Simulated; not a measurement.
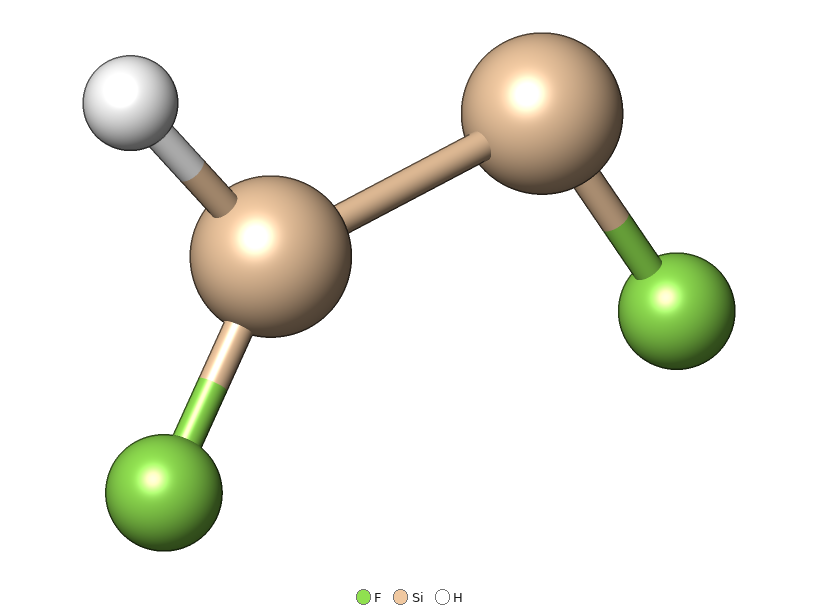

The species has charge −1 and is a spin singlet. Computed geometry: PBE0-D4/def2-TZVPD optimisation. No frequency run is at hand to confirm it as a minimum. Properties computed with RKS PBE0-D4/def2-TZVPPD.

Predict the main results.

The species is F2HSi2(-).
- HOMO energy (Kohn–Sham orbital): −0.26 eV

Cost: the PBE0-D4/def2-TZVPPD run behind this (5 atoms in its input) took 2.4 s of wall time on 2 threads of Arm Neoverse V2. The host was shared with other jobs. The program was a development build.
